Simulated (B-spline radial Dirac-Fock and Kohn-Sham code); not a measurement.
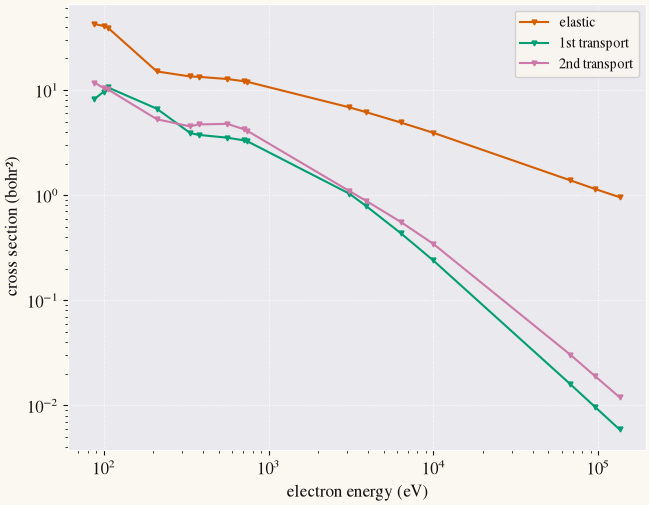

**Figure.** Integrated elastic and transport cross sections for electrons against energy. The figure is for neutral Ds. Level of theory: Dirac partial waves in the static Dirac–Fock field with Furness–McCarthy exchange, no polarisation or absorption; calculated with a radial B-spline solver.

Summarise the result.

The elastic and first transport cross sections are 42.5 and 8.20 bohr² at 87.7 eV, 12.0 and 3.27 bohr² at 741 eV and 0.958 and 0.00591 bohr² at 135 keV. Their ratio goes from 5.2 through a lowest value of 2.3 at 210 eV and then grows to 160 as the scattering turns forward. The model is rough under about 200 eV.
